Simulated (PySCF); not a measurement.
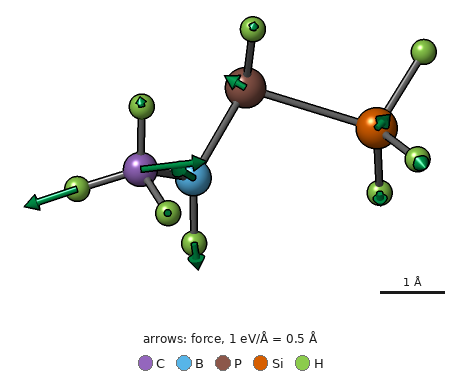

Starting geometry of CH8BPSi with the computed forces as green arrows. The picture is a ball-and-stick view, seen at a tilt.

The start comes from GFN2-xTB. Its atoms were then displaced at random by about 0.01 Å.

Method: PBE0-D3(BJ)/def2-SVP geometry optimisation, gas phase in PySCF. 

> What follows when this structure is relaxed?

It isn't relaxed: the largest force vector, on the C atom, is 2.16 eV/Å. The final displacements have little in common with the starting forces (cosine between the two patterns 0.17). The atom that moves furthest after the best rigid fit is an H atom (0.21 Å). By element the largest moves are H 0.21 Å, P 0.13 Å, B 0.11 Å, Si 0.07 Å, C 0.05 Å. Among the contacts that change: P–Si 2.182 → 2.245 Å, C–H 1.055 → 1.104 Å, H–Si 1.454 → 1.495 Å, B–H 1.173 → 1.213 Å. Bond angles that change, for instance: P–Si–H 105.3° → 108.7°, P–Si–H 116.8° → 114.3°, B–P–H 101.5° → 104.0°. After 5 geometry steps the energy has fallen by 16.1 kJ/mol. The run took 25 s on 1 thread of Intel(R) Xeon(R) Platinum 8175M CPU @ 2.50GHz (shared host).
